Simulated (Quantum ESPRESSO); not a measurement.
# Bands of Hf₂CO₂ along high-symmetry lines

A single layer of Hf₂CO₂ with a hexagonal cell, 4.6 Å from its lowest to its highest nuclei, with a = 3.270 Å in the plane. The bands below were taken from a PBE calculation by Quantum ESPRESSO (a plane-wave cutoff of 1007 eV). Dots are the computed points. Zero is the top of the valence band.

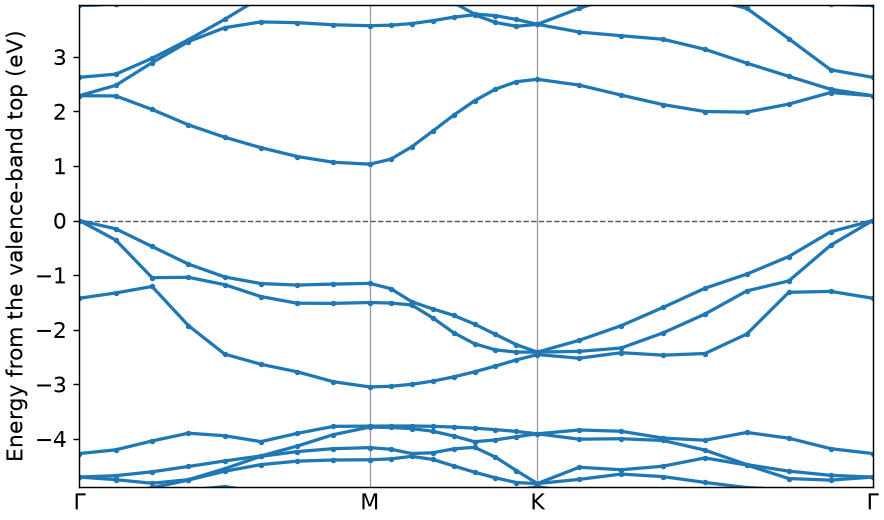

## Read from the plot

1. Where on the path does the valence band peak?
2. Where does the lowest empty state lie?
3. Is the gap on this path direct, and how large is it?

## Answers

1. At Γ.
2. At M.
3. Indirect, 1.03 eV; the smallest vertical gap is 2.19 eV.

Gaps from PBE tend to fall short of measured ones, often by a third or more. Spin–orbit coupling is left out.

Wall times in the study that this comes from, which may hold more runs than are used here (Quantum ESPRESSO's pw.x, PBE, Hf2CO2, 5 atoms, cutoff 74 Ry), all on 8 MPI ranks of Arm Neoverse V2, shared host:

| run | k-mesh | wall time |
| --- | --- | --- |
| SCF | 12×12×1 | 34 s |
| bands at fixed density | – | 9.3 s |

Each time is that of one step. Some steps read the files of earlier runs, which need not all be listed here.

[This study's Quantum ESPRESSO runs used version 7.5.]
